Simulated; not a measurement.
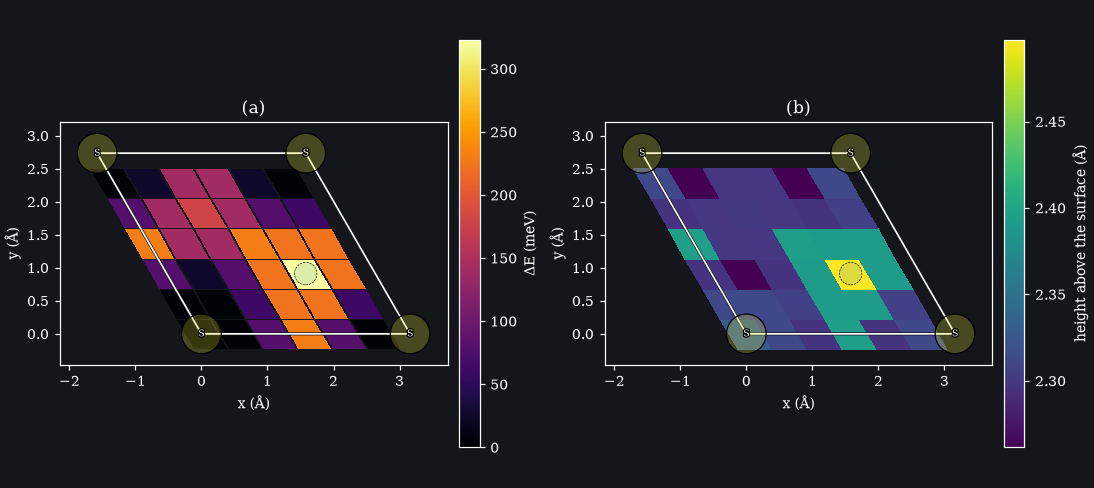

Cl on a two-dimensional sheet of WS₂ of the 1H type (12 atoms of substrate and one adsorbate in a 2 × 2 cell). Cl is moved over the surface cell; relaxed at each place: the height of the adsorbate's atoms; substrate rigid; the origin of the map has the adsorbate above S5. Places are given modulo a cell vector. The map is drawn in real space over the plane of the surface. The scan uses a 6 × 6 grid; 10 points were computed and 26 follow by symmetry. Places are given in fractions of the 1 × 1 surface cell. Energies are in meV, from the lowest grid point. The magnetic moment jumps between some neighbouring points. Method: DFT PBE+D3(BJ), scalar-relativistic, plane waves, PAW. Settings: cutoff 420 eV, k-mesh 6×6×1, gaussian smearing 0.05 eV, spin-polarised.

Panel (a) is the energy and panel (b) the computed height above the surface on the same grid.

In the figure: one coloured cell a grid point, labelled circles for the atoms of the top layer and small ones for the second layer, the outline of one cell of the plane.

### How does the height above the surface vary over the map, and what is it at the lowest grid point?

It runs from 2.26 Å at (1/6, 2/6) of the cell vectors [nearest 1 S at 2.44 Å] to 2.50 Å at a threefold hollow over a second-layer W atom, (4/6, 2/6) of the cell vectors. At the lowest grid point, the top site over a surface S atom, (0/6, 0/6) of the cell vectors, it is 2.33 Å.

```tsv
second ↓, first →	0/6	1/6	2/6	3/6	4/6	5/6
5/6	2.31	2.26	2.30	2.30	2.26	2.31
4/6	2.30	2.30	2.30	2.30	2.30	2.31
3/6	2.39	2.30	2.30	2.39	2.39	2.39
2/6	2.30	2.26	2.30	2.39	2.50	2.39
1/6	2.31	2.31	2.31	2.39	2.39	2.31
0/6	2.33	2.31	2.30	2.39	2.30	2.31
```

PAW datasets: the set soft_1.

Time and hardware: the run behind this (13 atoms in its input) took 12 min on 4 threads of AMD EPYC 9R45 (Zen 5). Launch command: `dft run input.yaml --threads 4 --pin off --max-ram 12288MiB --backend cpu --events-out ev --progress --plain --runs-dir out`. The host was shared, so the time is rough. The program was a development build.
